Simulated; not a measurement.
Input file:

```
crystal:
  periodic: [false, false, false]
  atoms:
    - { symbol: Al, position_ang: [0.0, 0.0, 0.0] }
    - { symbol: C, position_ang: [0.0, 0.0, 2.32] }
    - { symbol: H, position_ang: [-0.9996, -0.3092, 2.6905] }
    - { symbol: H, position_ang: [0.7676, -0.7111, 2.6905] }
    - { symbol: H, position_ang: [0.232, 1.0203, 2.6905] }
    - { symbol: H, position_ang: [1.351, 0.0, -0.78] }
    - { symbol: H, position_ang: [-1.351, 0.0, -0.78] }
    - { symbol: "N", position_ang: [-0.2843, -2.0875, 0.7] }
    - { symbol: H, position_ang: [-0.6995, -2.8131, 0.0484] }
    - { symbol: H, position_ang: [-0.0048, -2.3586, 1.6859] }
    - { symbol: H, position_ang: [-0.181, -1.3289, 1.8561] }
basis:
  gaussian: { orbitals: "6-31G*" }
hamiltonian:
  xc: pbe0
  dispersion: d4
relax:
  f_tol: 0.15
  max_steps: 25
  restrain:
    - { distance: [0, 7], at: 3.12, k: 30.0 }
    - { distance: [10, 1], at: 2.31, k: 30.0 }
    - { distance: [0, 1], at: 1.97, k: 30.0 }
    - { distance: [10, 7], at: 1.06, k: 30.0 }
output:
  orbitals: {}
```

Command:

```sh
dft run input.yaml --threads 1 --pin off --max-ram 2048MiB --backend cpu --events-out ev --progress --plain --runs-dir out
```

The fields are those of the run's last geometry, not of the input's.

Not at a stationary point (largest force 1.1 eV/Å).

Computed with RKS PBE0-D4/6-31G* in the program.

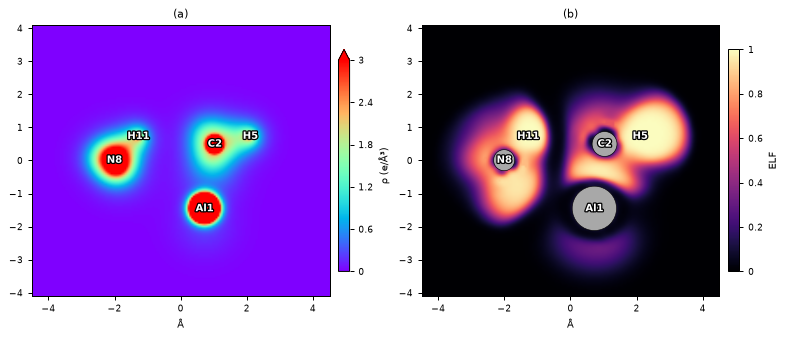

CH$_{5}$Al···NH$_{3}$. (a) electron density; (b) electron localisation function on the plane of atoms Al1, C2 and H5. Grey discs cover the atomic cores in the ELF map.

Question: Describe what can be read from this map.

Answer:
- The plane passes through Al, C, H and N nuclei.
- C2···H11 (2.32 Å): the density falls to about 0.1 e/Å³ on the way; the ELF dips to about 0.05 between them.
- C–Al (1.97 Å): ρ is about 0.69 e/Å³ halfway; the ELF peaks at about 0.95 between the atoms: a shared but strongly polarised pair.
- N–H (1.04 Å): ρ at the midpoint is about 2.7 e/Å³; the ELF climbs to about 1 towards the hydrogen, as it does in any bond to H; a covalent bond by its length.
- C–H (1.10 Å): ρ at the midpoint is about 1.8 e/Å³; the ELF climbs to about 1 towards the hydrogen; a covalent bond by its length.

The PBE0-D4/6-31G* relaxation behind this (11 atoms in its input) took 40 s (wall time) on one thread of Arm Neoverse V1, with a peak memory of 0.14 GiB. The host was shared with other jobs. The program was a development build.
